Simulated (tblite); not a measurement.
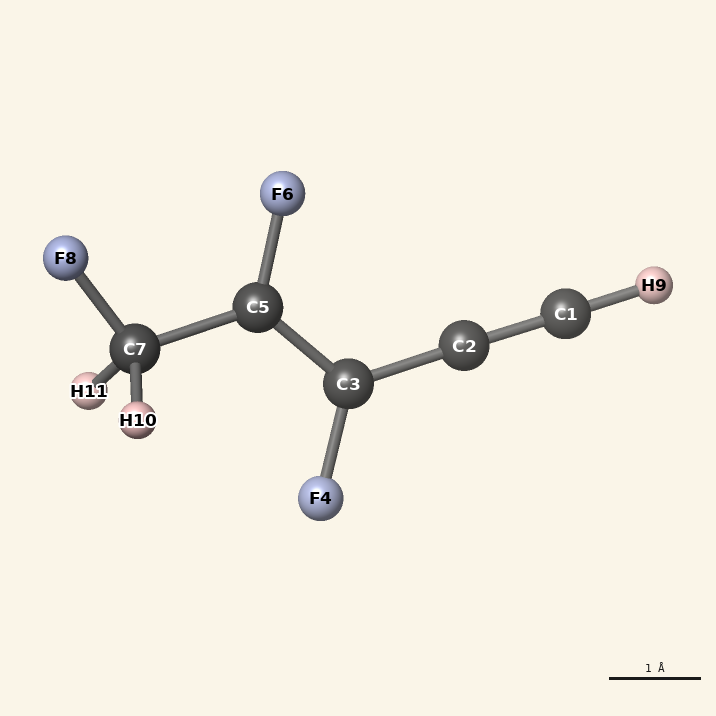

Orthographic view with a scale bar. Charge +1, doublet. The computed structure is the end point of a GFN2-xTB optimisation. A GFN2-xTB frequency run at this geometry shows a minimum.

Write Cartesian coordinates in Å in the frame of the picture: x to the right, y up, z towards the viewer, origin at the mean of the atomic positions.

```xyz
11
C5H3F3
C    2.92   0.30  -0.89
C    1.80  -0.05  -0.60
C    0.52  -0.48  -0.26
F    0.21  -1.75  -0.40
C   -0.49   0.37   0.23
F   -0.21   1.63   0.38
C   -1.85  -0.09   0.58
F   -2.61   0.91   1.03
H    3.90   0.61  -1.15
H   -1.82  -0.88   1.37
H   -2.36  -0.56  -0.29
```

Time and hardware: the GFN2-xTB harmonic vibrations run behind this (11 atoms in its input) took 0.26 s of wall time on one thread of AMD EPYC 7B13, with a peak memory of 0.18 GiB. The host was shared with other jobs, which can slow a run.
